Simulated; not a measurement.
# GaH5O3S (SMILES [OH][Ga-]([OH])([OH])[SH2+]): what the fields show

```xyz
10

Ga   -0.3399   -0.3795    0.2446
O    -2.1164   -0.3411    0.4427
O     0.6576    0.0145    1.6977
O     0.4921   -1.3646   -1.0124
S     0.4068    1.9562   -0.6563
H    -2.6054   -0.3511   -0.3852
H     1.2329   -0.7063    1.9720
H    -0.0767   -1.9906   -1.4701
H     1.0732    1.8175    0.5219
H     1.3591    1.2938   -1.3517
```

Geometry: PBE0-D4/def2-SVP.

The calculation used isolated molecule in a Gaussian basis; Kohn-Sham density functional theory, functional PBE0.

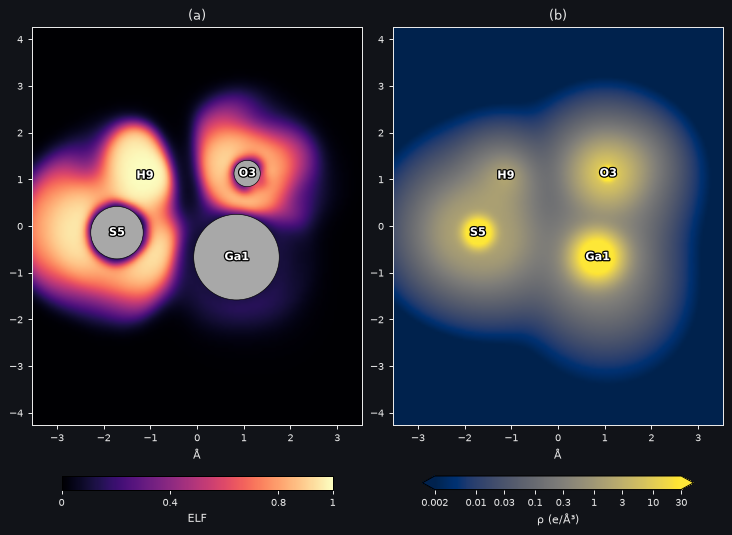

Figure 1. (a) electron localisation function; (b) total electron density on the plane of atoms O3, Ga1 and S5. Grey discs cover the atomic cores in the ELF map.

Interpret the plot.

Answer. The plane passes through Ga, O, S and H nuclei.
Ga–O (1.81 Å): ρ is about 0.84 e/Å³ halfway; the ELF peaks at about 0.85 in the valence shell of O, 0.6 Å from its nucleus, and is about 0.25 at the midpoint.
Ga–S (2.61 Å): the density is about 0.31 e/Å³ at the midpoint, with its minimum of 0.27 e/Å³ about 1.1 Å from Ga; the ELF peaks at about 0.90 in the valence shell of S, 0.9 Å from its nucleus, and is about 0.55 at the midpoint.
S–H (1.36 Å): ρ at the midpoint is about 1.5 e/Å³; the ELF climbs to about 1 towards the hydrogen, as it does in any bond to H.
The ELF also peaks beside S5 and O3, away from the bonds: lone-pair regions.

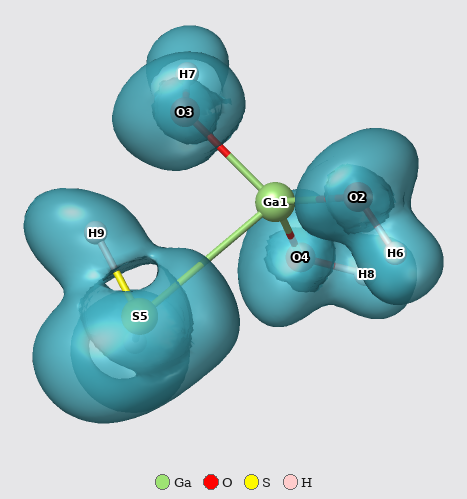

Figure 2. Isosurface of the electron localisation function at 0.75 (cyan), seen across its widest extent. Only the valence region is drawn (cores and ρ < 0.01 e/Å³ removed).

Describe the localisation domains.

Answer. The ELF exceeds this value in three joined regions spread over several atoms (H, O), in which their bonds and any lone pairs are merged and one joined region spread over several atoms (H, S), in which their bonds and any lone pairs are merged. Along the contacts the grid gives the following. Ga–O (1.79 Å): the ELF peaks at about 0.85 in the valence shell of O, 0.6 Å from its nucleus, and is about 0.20 at the midpoint.

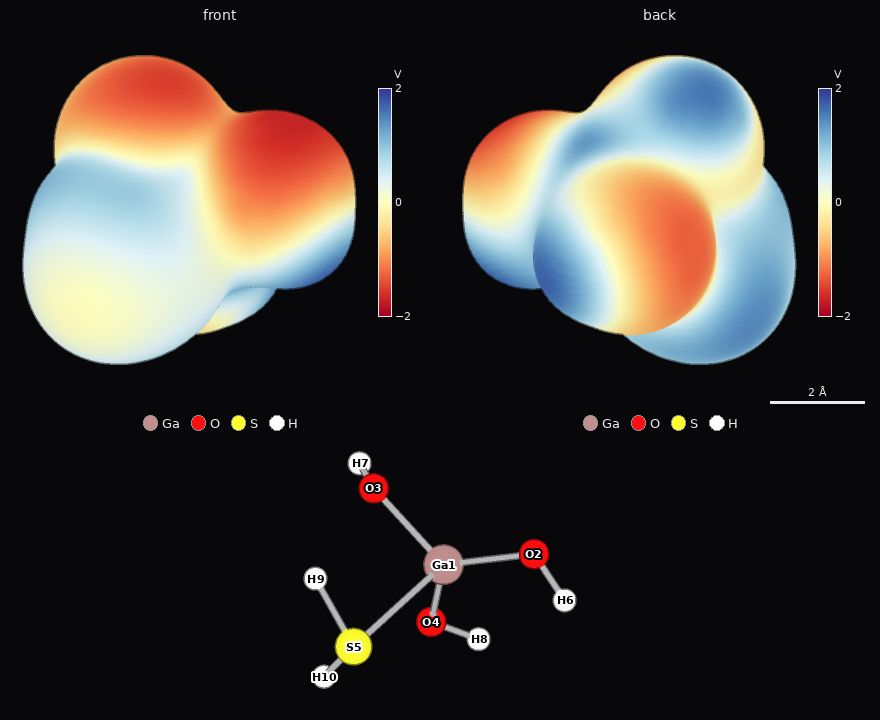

Figure 3. The molecular electrostatic potential painted on the density surface at 0.001 e/bohr³, seen from the front and from behind; red is negative and blue positive. The bare structure is drawn below in the same view.

Where is the surface potential most negative and most positive?

Answer. The most negative region (about −1.7 V) lies over O2, the most positive (about +1.7 V) over H6 and H8. O2 is a likely acceptor of a hydrogen bond.

How polar is the molecule by this calculation?

Answer. Its dipole moment is 2.56 D.

Cost: the run behind this (10 atoms in its input) took 4.2 s on 2 threads of Intel Xeon 6975P-C (Granite Rapids). Command: `dft run input.yaml --threads 2 --pin off --max-ram 5220MiB --events-out events.jsonl --progress --plain --runs-dir runs`. The host was shared with other jobs. The program was a development build.
